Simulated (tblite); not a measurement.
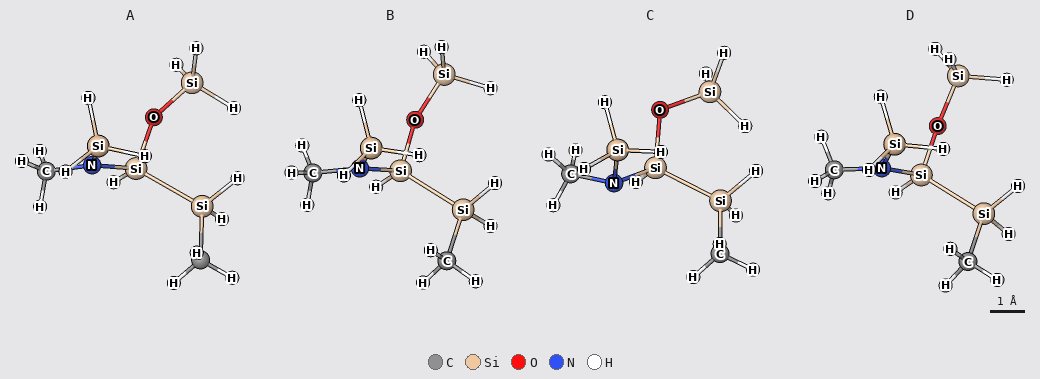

4 geometries from one relaxation of C₂H₁₅NOSi₄, in shuffled order. The picture is a ball-and-stick view, seen at a tilt.

All numbers below come from GFN2-xTB geometry optimisation, gas phase in tblite 0.8.0. 

### Order the frames from highest to lowest energy.

C, A, B, D. They are steps 0, 26, 64, 163, at +36.5 kcal/mol, +3.88 kcal/mol, +0.98 kcal/mol relative to the last. After 163 geometry steps the energy has fallen by 36.5 kcal/mol. The largest move after the best rigid fit is that of an H atom, 1.40 Å. By element the largest moves are H 1.40 Å, O 1.08 Å, N 0.58 Å, Si 0.58 Å, C 0.52 Å. Some distances before and after: Si–Si 3.380 → 4.305 Å, Si–Si 2.174 → 2.296 Å, O–Si 1.726 → 1.631 Å, O–Si 1.690 → 1.616 Å. Bond angles that change, for instance: Si–O–Si 114.0° → 153.5°, Si–N–C 106.1° → 119.2°, Si–Si–H 107.7° → 119.3°. Among other motions, groups turn about O–Si by about 110°, O–Si by about 100°. The run took 2.1 s on 1 thread of Arm Neoverse V1, on a shared host.
